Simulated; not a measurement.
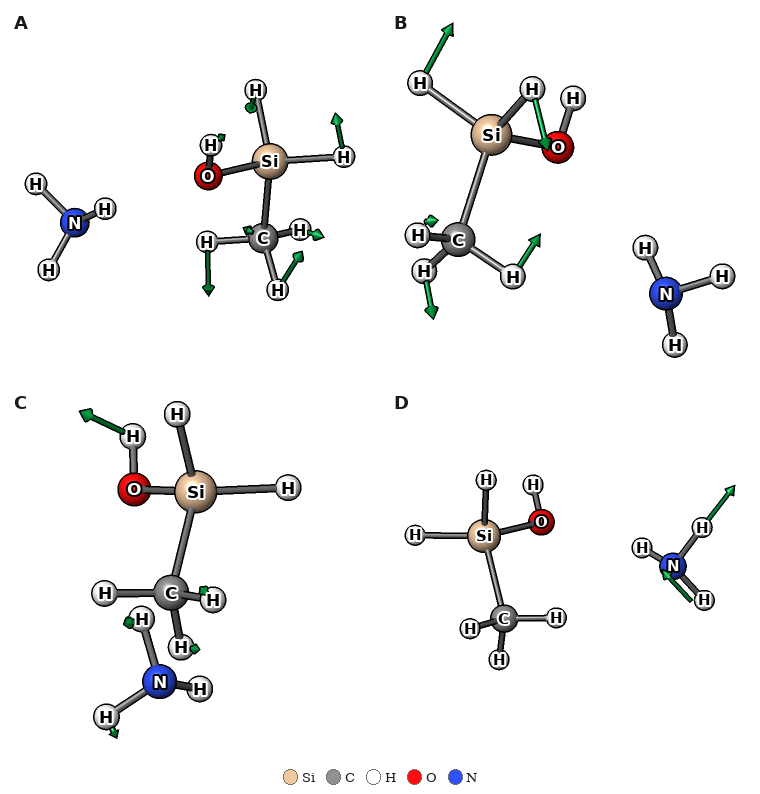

4 normal modes of one molecule or complex, as arrows. Harmonic vibrations computed with RKS PBE0-D4/def2-TZVP at a stationary point of the same level.

Question: Match the panels to the wavenumbers 213 cm⁻¹, 508 cm⁻¹, 888 cm⁻¹, 3632 cm⁻¹.

Answer: A: 888 cm⁻¹, H–C–Si bending
B: 508 cm⁻¹, C–Si–H bending
C: 213 cm⁻¹
D: 3632 cm⁻¹, out-of-phase stretching of 2 N–H bonds

The PBE0-D4/def2-TZVP vibrational analysis behind this (13 atoms in its input) needed 5 min on 4 threads of Intel Xeon at 2.5 GHz. The host was shared with other jobs. The program was a development build.
